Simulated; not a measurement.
# Work function of Sr/Pb(110)

A slab of Sr/Pb(110) between vacuum on both sides (PBE, 3 × 5 k-points in the plane). The curve is the electrostatic potential energy of an electron, averaged over planes parallel to the surface; zero is the Fermi level.

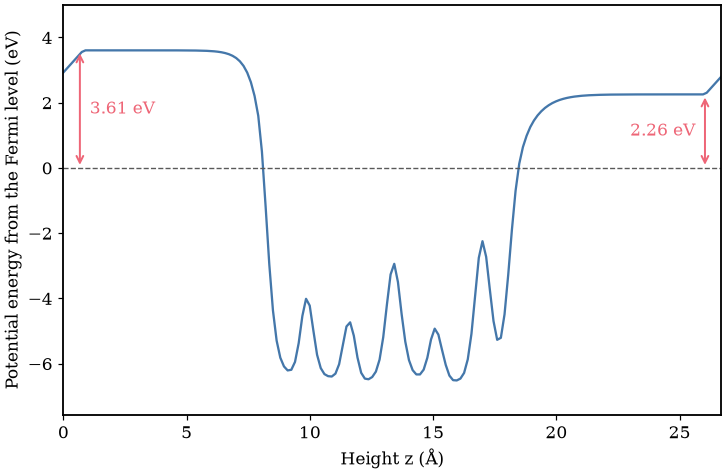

Away from the slab the potential is flat, and its height above the Fermi level is the work function: 2.26 eV on the upper face and 3.61 eV on the lower one. The difference of 1.35 eV is the step that the slab's dipole makes between its two sides. The kink at the cell's edge is the counter-step of the dipole correction. There is one Sr atom to 34.7 Å² of surface. Sr sits on the upper face alone, in hollows; whether it would rather sit elsewhere isn't told here. The lower face is bare. Near the atoms the curve depends on how their cores are smoothed; only its flat parts count here. With so few layers the work function can still change by about a tenth of an eV as the slab grows.

Unless a measurement is named, the values are calculated.

Measured cost: 7.4 min on 4 threads of Arm Neoverse V1, shared host (relaxation of atoms and DOS, PBE, SrPb10, 22 atoms, k-mesh 3×5×1, cutoff 420 eV).
